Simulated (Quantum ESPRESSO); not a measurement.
# Band structure of Zr₂CO₂

A single layer of Zr₂CO₂ with a hexagonal cell, 4.6 Å from its lowest to its highest nuclei, a = 3.307 Å in the plane. The plot shows bands computed with PBE in Quantum ESPRESSO (a plane-wave cutoff of 1007 eV). Dots are the computed points. Zero is the top of the valence band.

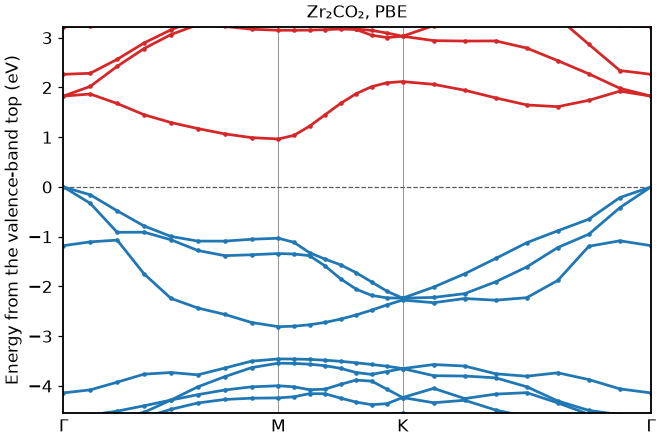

On the lines shown, the highest filled state is at Γ, the lowest empty one at M. That makes an indirect gap of 0.96 eV. Vertical transitions start at 1.83 eV, at Γ. The uppermost set of filled bands, three in number, spans 2.8 eV on these lines. PBE as a rule gives too small a gap, so the measured one is probably larger.

Measured cost of this study's runs, whether or not they are used above (Quantum ESPRESSO's pw.x, PBE, Zr2CO2, 5 atoms, cutoff 74 Ry), all on 16 MPI ranks of Intel Xeon 6975P-C (Granite Rapids), shared host:

| run | k-mesh | wall time |
| --- | --- | --- |
| SCF | 12×12×1 | 11 s |
| bands at fixed density | – | 4.1 s |

Each time is that of one step. Some steps read the files of earlier runs, which need not all be listed here.

[This study's Quantum ESPRESSO runs used version 7.5.]
